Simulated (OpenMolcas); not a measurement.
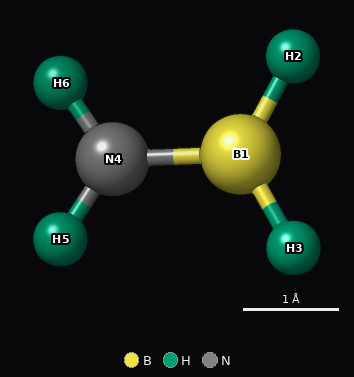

Figure 1. The input geometry (ball-and-stick view, seen at a tilt; atoms are numbered from 1 in the order of the input).

# BNH4: single-point calculation

BNH4 (BH2(NH2)), SMILES [H]B([H])N, computed with HF/STO-3G, RHF (OpenMolcas 26.06).

The geometry comes from this level: GFN2-xTB.

## The input
```
&GATEWAY
BasLib = $CurrDir
BasisSet
B.STO-3G....
B1 0.341950 0.595150 0.003650 angstrom
End of Basis
BasisSet
H.STO-3G....
H2 1.330110 0.674300 0.627440 angstrom
H3 -0.078600 1.496820 -0.614110 angstrom
H5 -1.199300 -0.750580 -0.515060 angstrom
H6 -0.048780 -1.416960 0.501960 angstrom
End of Basis
BasisSet
N.STO-3G....
N4 -0.345390 -0.598720 -0.003870 angstrom
End of Basis
&SEWARD
&SCF
PrOrbitals = 1 1
```

Run as:
```bash
export MOLCAS_MEM=1860
pymolcas step1.input > step1.log
```

## What the program printed
```
--- Start Module: gateway ---

                                              &GATEWAY

                       available to each process: 1.9 GB of memory, 1 thread

 Basis Set     1 Label: B.STO-3G....
 Basis set is read from library:.
 basistype.tbl is not found

 Basis Set     2 Label: H.STO-3G....
 Basis set is read from library:.
 basistype.tbl is not found

 Basis Set     3 Label: N.STO-3G....
 Basis set is read from library:.
 basistype.tbl is not found

++    Symmetry information:
      ---------------------

                    Character Table for C1

                             E
                    a        1  x, y, xy, Rz, z, xz, Ry, yz, Rx, I
--

++    Basis set information:
      ----------------------

      Basis set label: B.STO-3G.........

      Electronic valence basis set:
      ------------------
      Associated Effective Charge   5.000000 au
      Associated Actual Charge      5.000000 au
      Nuclear Model: Point charge

      Shell  nPrim  nBasis  Cartesian Spherical Contaminant
         s       6       2        X
         p       3       1        X

      Basis set label: H.STO-3G.........

      Electronic valence basis set:
      ------------------
      Associated Effective Charge   1.000000 au
      Associated Actual Charge      1.000000 au
      Nuclear Model: Point charge

      Shell  nPrim  nBasis  Cartesian Spherical Contaminant
         s       3       1        X

      Basis set label: N.STO-3G.........

      Electronic valence basis set:
      ------------------
      Associated Effective Charge   7.000000 au
      Associated Actual Charge      7.000000 au
      Nuclear Model: Point charge

      Shell  nPrim  nBasis  Cartesian Spherical Contaminant
         s       6       2        X
         p       3       1        X
--

++    Molecular structure info:
      -------------------------

                    ************************************************
                    **** Cartesian Coordinates / bohr, angstrom ****
                    ************************************************

     Center  Label                x              y              z                     x              y              z
        1      B1               0.646192       1.124671       0.006898              0.341950       0.595150       0.003650
        2      H2               2.513544       1.274242       1.185690              1.330110       0.674300       0.627440
        3      H3              -0.148532       2.828580      -1.160500             -0.078600       1.496820      -0.614110
        4      H5              -2.266349      -1.418391      -0.973322             -1.199300      -0.750580      -0.515060
        5      H6              -0.092181      -2.677666       0.948567             -0.048780      -1.416960       0.501960
        6      N4              -0.652693      -1.131417      -0.007313             -0.345390      -0.598720      -0.003870

                    ***************************************
                    *    InterNuclear Distances / bohr    *
                    ***************************************

               1 B1            2 H2            3 H3            4 H5            5 H6            6 N4
    1 B1       0.000000
    2 H2       2.213352        0.000000
    3 H3       2.213077        3.873915        0.000000
    4 H5       3.988845        5.895674        4.749415        0.000000
    5 H6       3.986189        4.739579        5.896616        3.163296        0.000000
    6 N4       2.603312        4.151566        4.155188        1.902476        1.902306        0.000000

                    *******************************************
                    *    InterNuclear Distances / angstrom    *
                    *******************************************

               1 B1            2 H2            3 H3            4 H5            5 H6            6 N4
    1 B1       0.000000
    2 H2       1.171255        0.000000
    3 H3       1.171110        2.049988        0.000000
    4 H5       2.110806        3.119856        2.513282        0.000000
    5 H6       2.109400        2.508077        3.120355        1.673944        0.000000
    6 N4       1.377613        2.196914        2.198831        1.006747        1.006657        0.000000

                    **************************************
                    *    Valence Bond Angles / degree    *
                    **************************************
                          Atom centers                 Phi
                      2 H2       1 B1       3 H3       122.13
                      2 H2       1 B1       6 N4       118.84
                      3 H3       1 B1       6 N4       119.02
                      1 B1       6 N4       4 H5       123.83
                      1 B1       6 N4       5 H6       123.69
                      4 H5       6 N4       5 H6       112.49

           ***************************************************************
           *              Valence Dihedral Angles / degree               *
           ***************************************************************
                    Atom centers                       Phi1     Phi2     Theta
           2 H2       1 B1       6 N4       4 H5        118.84   123.83  -179.81
           2 H2       1 B1       6 N4       5 H6        118.84   123.69     0.18
           3 H3       1 B1       6 N4       4 H5        119.02   123.83     0.09
           3 H3       1 B1       6 N4       5 H6        119.02   123.69  -179.91
--

            Nuclear Potential Energy             32.53547656 au

--- Stop Module: gateway /rc=_RC_ALL_IS_WELL_ ---

--- Start Module: seward ---

                                              &SEWARD

                       available to each process: 1.9 GB of memory, 1 thread

               SEWARD will generate:
                  Multipole Moment integrals up to order  2
                  Kinetic Energy integrals
                  Nuclear Attraction integrals (point charge)
                  One-Electron Hamiltonian integrals
                  Velocity integrals
                  Orbital angular momentum around ( -0.0695  -0.1189  -0.0009 )
                  Velocity quadrupole around ( -0.0695  -0.1189  -0.0009 )
                  Two-Electron Repulsion integrals

                   Integrals are discarded if absolute value <: 1.00E-14
                   Integral cutoff threshold is set to       <: 1.00E-16

            Nuclear Potential Energy             32.53547656 au

      Basis set specifications :
      Symmetry species         a
      Basis functions           14

--- Stop Module: seward /rc=_RC_ALL_IS_WELL_ ---

--- Start Module: scf ---

                                                &SCF

                       available to each process: 1.9 GB of memory, 1 thread

++    Input section:
      --------------

      Header of the integral files:

      Cartesian coordinates in angstrom:
      -----------------------------------------------------
      No.  Label        X            Y            Z
      -----------------------------------------------------
       1   B1         0.34195000   0.59515000   0.00365000
       2   H2         1.33011000   0.67430000   0.62744000
       3   H3        -0.07860000   1.49682000  -0.61411000
       4   H5        -1.19930000  -0.75058000  -0.51506000
       5   H6        -0.04878000  -1.41696000   0.50196000
       6   N4        -0.34539000  -0.59872000  -0.00387000
      -----------------------------------------------------
      Nuclear repulsion energy =   32.53547656
--

++    Orbital specifications:
      -----------------------

      Symmetry species               1
                                     a
      Frozen orbitals                0
      Occupied orbitals              8
      Secondary orbitals             6
      Deleted orbitals               0
      Total number of orbitals      14
      Number of basis functions     14
--

      Molecular charge                           0.000

++    Optimization specifications:
      ----------------------------

      SCF Algorithm: Conventional
      Minimized density differences are used
      Number of density matrices in core                 5
      Maximum number of NDDO SCF iterations            400
      Maximum number of HF SCF iterations              400
      Threshold for SCF energy change             1.00E-09
      Threshold for density matrix                1.00E-04
      Threshold for Fock matrix                   1.50E-04
      Threshold for linear dependence             1.00E-09
      Threshold at which DIIS is turned on        1.50E-01
      Maximum depth in the DIIS procedure                5
      Maximum depth in the BFGS Hessian update          30
      Threshold at which QNR/C2DIIS is turned on  7.50E-02
      Threshold for Norm(delta) (QNR/C2DIIS)      1.00E-03
      All orbitals punched on: SCFORB
--

      Input vectors read from INPORB
      Orbital file label: *Guess orbitals

++ Convergence information
                                   SCF        iterations: Energy and convergence statistics

Iter     Tot. SCF        One-elec.       Two-elec.     Energy      Max Dij or  Max Fij      DNorm      TNorm      AccCon     Time
         Energy          Energy          Energy        Change      Delta Norm                                                in Sec.
   1   -80.380959261  -173.427855771    60.511419953   0.00E+00    2.27E-01*   1.37E-01*    5.11E+00   2.95E+01   None         0.
   2   -80.459803022  -172.942684348    59.947404769  -7.88E-02*   6.02E-02*   5.24E-02*    8.20E-01   2.93E+01   EDIIS        0.
   3   -80.464845810  -173.258796281    60.258473915  -5.04E-03*   1.49E-02*   7.47E-03*    2.42E-01   2.94E+01   c2DIIS       0.
   4   -80.465334282  -173.162965449    60.162154610  -4.88E-04*   3.26E-03*   4.16E-03*    2.41E-02   2.94E+01   QNRc2DIIS    0.
   5   -80.465365789  -173.182098394    60.181256048  -3.15E-05*   1.26E-03*   7.56E-04*    3.34E-03   2.94E+01   QNRc2DIIS    0.
   6   -80.465369227  -173.177118522    60.176272738  -3.44E-06*   2.63E-04    1.51E-04*    5.24E-04   2.94E+01   QNRc2DIIS    0.
   7   -80.465369343  -173.176593189    60.175747289  -1.16E-07*   1.26E-04    4.80E-05     6.38E-05   2.94E+01   QNRc2DIIS    0.
   8   -80.465369361  -173.176608011    60.175762094  -1.75E-08*   2.69E-06    1.31E-06     2.65E-05   2.94E+01   QNRc2DIIS    0.
   9   -80.465369361  -173.176609664    60.175763747  -1.38E-11    1.73E-07    1.04E-07     4.44E-04   2.94E+01   QNRc2DIIS    0.

       Convergence after   9 Iterations
--

 *****************************************************************************************************************************
 *                                             SCF/KS-DFT Program, Final results                                             *
 *                                                       Final Results                                                       *
 *****************************************************************************************************************************

::    Total SCF energy                                -80.4653693606
      One-electron energy                            -173.1766096641
      Two-electron energy                              60.1757637468
      Nuclear repulsion energy                         32.5354765567
      Kinetic energy (interpolated)                    80.0998253349
      Virial theorem                                    1.0045636058
      Total spin, S(S+1)                                0.0000000000
      Total spin, S                                     0.0000000000
      Max non-diagonal density matrix element           0.0000002238
      Max non-diagonal Fock matrix element              0.0000000237

      All orbitals with orbital energies smaller than  E(LUMO)+0.5 are printed

++    Molecular orbitals:
      -------------------

      Title: SCF orbitals

      Molecular orbitals for symmetry species 1: a

          Orbital            1         2         3         4         5         6         7         8         9        10
          Energy          -15.3355   -7.3761   -1.1019   -0.6649   -0.6317   -0.5018   -0.4209   -0.3798    0.3383    0.6121
          Occ. No.          2.0000    2.0000    2.0000    2.0000    2.0000    2.0000    2.0000    2.0000    0.0000    0.0000

          Orbital           11        12
          Energy            0.6511    0.7516
          Occ. No.          0.0000    0.0000

--

++    Molecular charges:
      ------------------

      Mulliken charges per centre and basis function type
      ---------------------------------------------------

                B1      H2      H3      H5      H6      N4
      1s       2.8741  1.0852  1.0851  0.8076  0.8076  3.4734
      2px      0.6680  0.0000  0.0000  0.0000  0.0000  1.2941
      2pz      0.5139  0.0000  0.0000  0.0000  0.0000  1.4755
      2py      0.6715  0.0000  0.0000  0.0000  0.0000  1.2441
      Total    4.7274  1.0852  1.0851  0.8076  0.8076  7.4872

      N-E      0.2726 -0.0852 -0.0851  0.1924  0.1924 -0.4872

      Total electronic charge=   16.000000

      Total            charge=   -0.000000
--

++    Molecular properties:
      ---------------------

      Charge (e):
                      =   -0.0000
      Dipole Moment (debye):
      Origin of the operator (angstrom)=   -0.0368   -0.0629   -0.0005
                   X= -8.7598E-01               Y= -1.5185E+00               Z= -8.7089E-03           Total=  1.7531E+00
      Quadrupole Moment (debye*angstrom):
      Origin of the operator (angstrom)=   -0.0368   -0.0629   -0.0005
                  XX= -1.2382E+01              XY=  1.7956E-02              XZ=  1.8885E-01              YY= -1.2354E+01
                  YZ= -1.0683E-01              ZZ= -1.2500E+01
      In traceless form (debye*angstrom)
                  XX=  4.5131E-02              XY=  2.6934E-02              XZ=  2.8328E-01              YY=  8.7077E-02
                  YZ= -1.6025E-01              ZZ= -1.3221E-01
--

--- Stop Module: scf /rc=_RC_ALL_IS_WELL_ ---

.##################.
.# Happy landing! #.
.##################.

    Timing: Wall=1.32 User=1.03 System=0.28
```

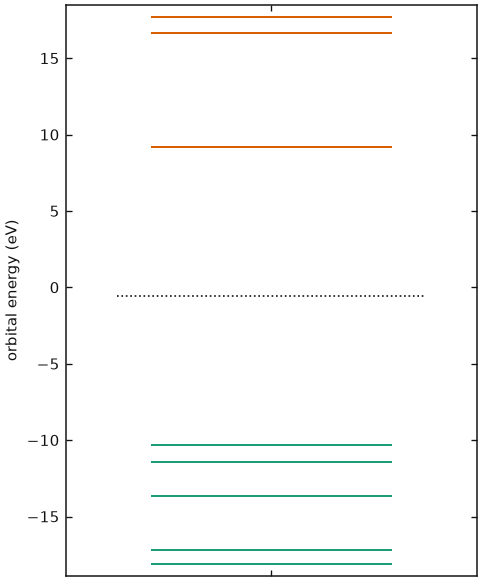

Figure 2. Orbital energies near the frontier; the dotted line parts filled from empty levels, and levels within 0.02 eV of each other stand side by side. Highest filled −10.33 eV, lowest empty 9.20 eV, 19.53 eV apart.

## Summary

```tsv
quantity	value
outcome	converged
total energy	−80.465369 hartree
basis functions	14
HOMO	−10.33 eV
LUMO	9.20 eV
dipole moment	1.75 debye
hardware	1 thread of Arm Neoverse V1, 24 GiB of memory available, shared host
wall time	1.6 s
peak memory	0.37 GiB
```
